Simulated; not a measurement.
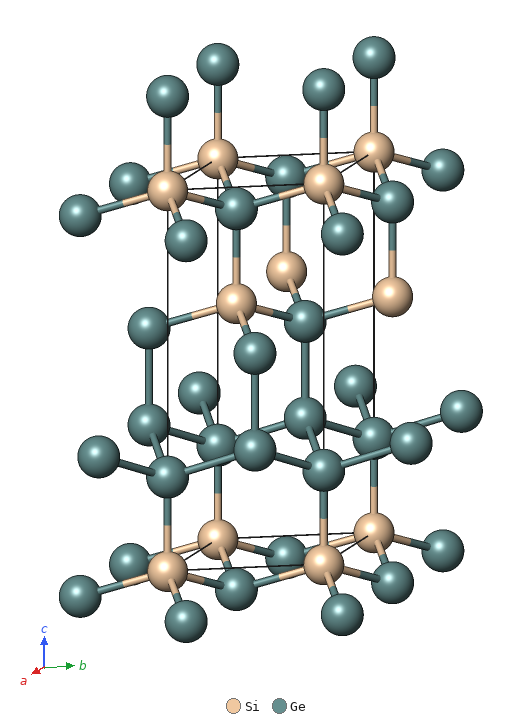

A ball-and-stick rendering, viewed slightly off an axis. The frame is the conventional unit cell; atoms at its boundary are shown with their periodic copies. Bonds that leave the box are completed with the atoms at their other ends.

SiGe2, space group P3m1 (No. 156), a = 3.954 Å, b = 3.954 Å, c = 9.658 Å, α = 90.00°, β = 90.00°, γ = 120.00°. Starting structure: a structure type filled with these elements by a generator (whether the compound takes this form wasn't checked). Earlier steps of the study, as a rule a relaxation of our own, may have changed the cell and positions, so they can lie some per cent off the listed ones. It was run through an electronic-structure code as a DFT input.

This one geometry was computed with an electronic-structure code (DFT, plane waves, PAW) at five levels of theory: HSE06, PBE0, PBE with spin-orbit coupling, PBE and r2SCAN. It was relaxed beforehand with r2SCAN.

**Which level gives the highest pressure at this volume, and what does that say about its equilibrium volume?**

Highest: PBE with spin-orbit coupling (2.6 GPa) and PBE (2.6 GPa), which points to the largest equilibrium volume. Lowest, with the smallest volume: HSE06 (0.3 GPa), PBE0 (0.1 GPa) and r2SCAN (0.0 GPa). Levels within 0.5 GPa of each other can't be told apart.

**How does the band gap change with the level of theory?**

PBE with spin-orbit coupling: a gap of 0.45 eV, indirect; PBE: a gap of 0.56 eV, indirect; r2SCAN: a gap of 0.74 eV, indirect; HSE06: a gap of 1.04 eV, indirect; PBE0: a gap of 1.67 eV, indirect.

**Collect the results in a table.**

| level | cutoff (eV) | k-mesh of the run's cell | gap (eV) | pressure (GPa) |
| --- | --- | --- | --- | --- |
| HSE06 | 420 | 6×6×2 | 1.04 | 0.3 |
| PBE0 | 420 | 6×6×2 | 1.67 | 0.1 |
| PBE with spin-orbit coupling | 420 | 12×12×4 | 0.45 | 2.6 |
| PBE | 420 | 12×12×4 | 0.56 | 2.6 |
| r2SCAN | 500 | 12×12×4 | 0.74 | 0.0 |

Gaps are taken on the k-mesh, the band path or extra points of each run.

Time and hardware: 5 timed runs behind this (inputs of 6 atoms) took 15 s to 1.9 min of wall time each (median 81 s), on 4 threads of Arm Neoverse V2. Of these: PBE band structure, 15 s; r2SCAN single point, 21 s; HSE06 single point, 1.8 min; PBE0 single point, 1.9 min. Launch command: `dft run input.yaml --threads 4 --pin off --max-ram 6451MiB --backend cpu --events-out ev --progress --plain --runs-dir out`. This isn't a like-for-like benchmark. The hosts were shared, so the times are rough. The program was a development build.
